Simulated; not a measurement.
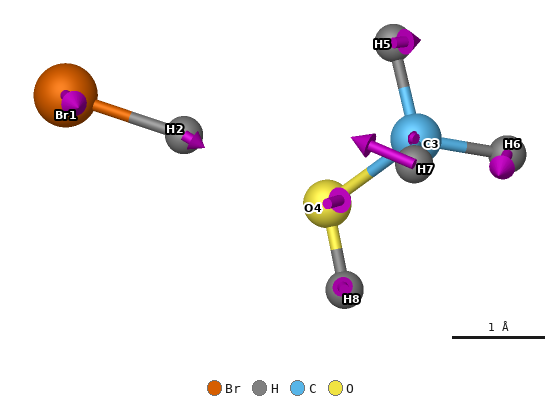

This is a relaxation of CH₅BrO (coarse preliminary run). The starting structure is drawn; purple arrows show the displacements, at their true length. The two geometries are superimposed by the best rigid fit.

A ball-and-stick model, seen at a tilt.

Method: RKS PBE-D4/def2-SVP. Set-up: force threshold 0.03 eV/Å; at most 250 steps.

Question: What did the optimiser do to the structure, and how much energy did it gain?

Answer: After 14 accepted moves (15 points after the start) the energy has fallen by 12.6 kJ/mol. The largest force component goes from 1.3 to 0.02 eV/Å. The line search rejected the trial step at point 6 of the run, counted from 0. The forces were under the threshold at step 9 (counted from 0), but the run went on from there. The atom that moves furthest after the best rigid fit is H7 (0.79 Å). Largest moves by element: H 0.79 Å, Br 0.69 Å, O 0.52 Å, C 0.12 Å. Among the contacts that change: Br1–H2 1.410 → 1.486 Å, C3–H5 1.086 → 1.107 Å, C3–O4 1.413 → 1.429 Å, O4–H8 0.963 → 0.976 Å.

Cost: the run behind this (8 atoms in its input) took 12 s of wall time on 4 threads of Arm Neoverse V1. Launch command: `dft run in.yaml --threads 4 --pin off --events-out ev --progress --plain --max-ram 9574MiB`. The host was shared, so the time is rough. The program was a development build.
